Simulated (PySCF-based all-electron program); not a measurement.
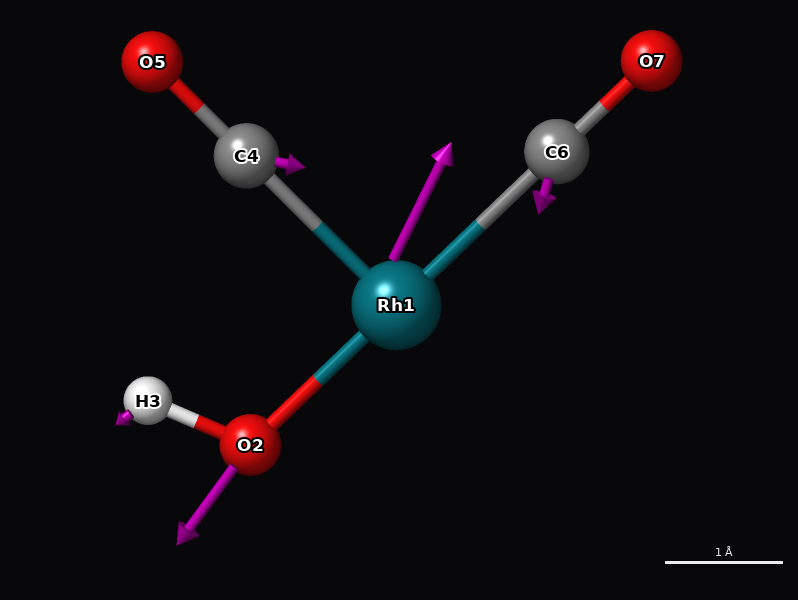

Arrows show the forces on the atoms, 0.2 Å of arrow for 1 eV/Å; forces under a tenth of the largest aren't drawn. The species is neutral and a spin singlet. Level of theory: PBE, all-electron, scalar-relativistic (Koelling-Harmon), large uncontracted Gaussian sets (PySCF-based all-electron program).

On which atom is the force largest, and how large is it?

On Rh1: 5.80 eV/Å.

Which bond do the forces act along most?

Rh1–O2, now 1.773 Å: the forces push its atoms apart, so a first step downhill lengthens it.

List the force components in the frame of the picture (x right, y up, z towards the viewer), in eV/Å.

```json
{"atom": "Rh1", "Fx": "2.51", "Fy": "5.05", "Fz": "1.33"}
{"atom": "O2", "Fx": "−2.49", "Fy": "−3.40", "Fz": "−0.95"}
{"atom": "H3", "Fx": "−0.66", "Fy": "−0.50", "Fz": "−0.16"}
{"atom": "C4", "Fx": "1.31", "Fy": "−0.26", "Fz": "0.03"}
{"atom": "O5", "Fx": "−0.38", "Fy": "0.19", "Fz": "0.02"}
{"atom": "C6", "Fx": "−0.45", "Fy": "−1.54", "Fz": "−0.38"}
{"atom": "O7", "Fx": "0.15", "Fy": "0.46", "Fz": "0.12"}
```
